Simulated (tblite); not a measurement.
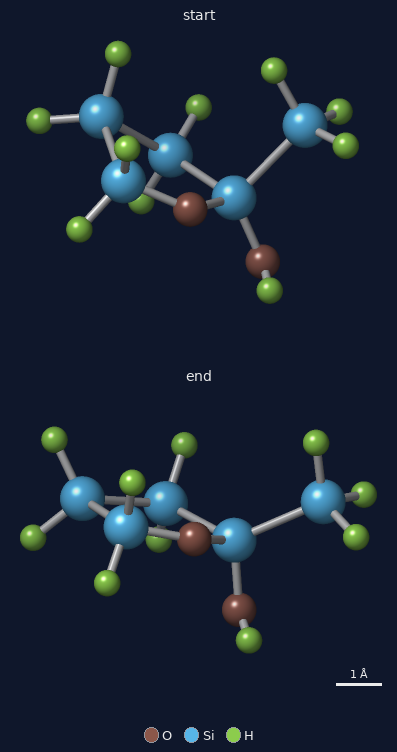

The structure of Si₅H₁₀O₂ before (top) and after (bottom) a relaxation, at one scale.

The picture is a ball-and-stick view, seen from a free direction.

The calculation used GFN2-xTB geometry optimisation, gas phase in tblite. 

Describe what moved and what it gained.

Answer. An H atom moves most after the best rigid fit: 1.61 Å. By element the largest moves are H 1.61 Å, O 0.71 Å, Si 0.67 Å. Among the contacts that change: O–Si 1.690 → 1.633 Å, Si–Si 2.355 → 2.321 Å, Si–Si 2.335 → 2.307 Å, H–Si 1.497 → 1.473 Å. Bond angles that change, for instance: Si–Si–Si 105.3° → 130.6°, O–Si–Si 113.2° → 101.9°, H–Si–H 112.8° → 103.4°. Among other motions, torsion angles change about O–Si by about 40°, Si–Si by about 35°, Si–Si by about 30°. The energy falls by 0.520 eV in 142 geometry steps.

Time and hardware: the GFN2-xTB geometry optimisation behind this (17 atoms in its input) needed 1.5 s of wall time on one thread of Intel Xeon 6975P-C, with a peak memory of 0.18 GiB. The host was shared with other jobs.
